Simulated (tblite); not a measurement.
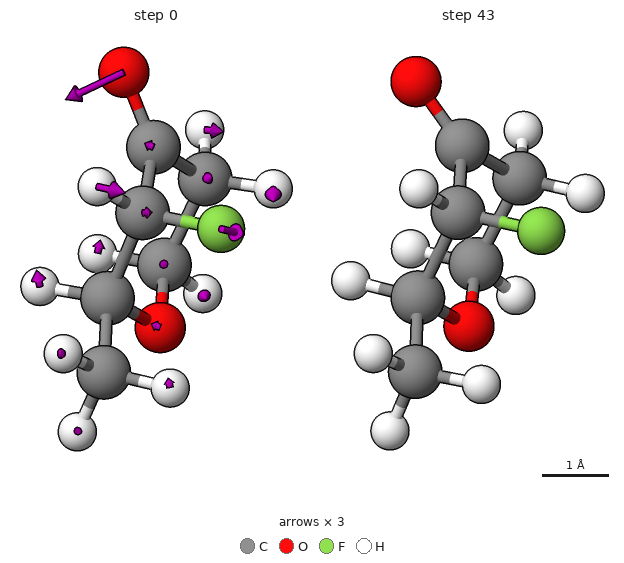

The structure of C6H9FO2 before (left) and after (right) a relaxation, at one scale. The purple arrows give the displacements, 3 times their true length.

Style: ball-and-stick. Shown from a free direction.

Computed with GFN2-xTB geometry optimisation, gas phase (tblite 0.8.0). 

What changed between the two?

Answer. After 43 geometry steps the energy has fallen by 3.42 kcal/mol. The largest move after the best rigid fit is that of an O atom, 0.35 Å. By element the largest moves are O 0.35 Å, F 0.19 Å, H 0.17 Å, C 0.06 Å. Near-neighbour distances that change, for instance: C–O 1.436 → 1.400 Å, C–C 1.521 → 1.546 Å, C–O 1.226 → 1.203 Å, C–F 1.357 → 1.377 Å. Among the angles between lasting bonds that change: C–C–C 115.7° → 110.9°, C–C–O 122.1° → 125.7°, C–C–C 107.9° → 105.1°.

Timing: the GFN2-xTB geometry optimisation behind this (18 atoms in its input) needed 0.44 s (wall time) on one thread of Arm Neoverse N1, with a peak memory of 0.18 GiB. The host was shared with other jobs, which can slow a run.
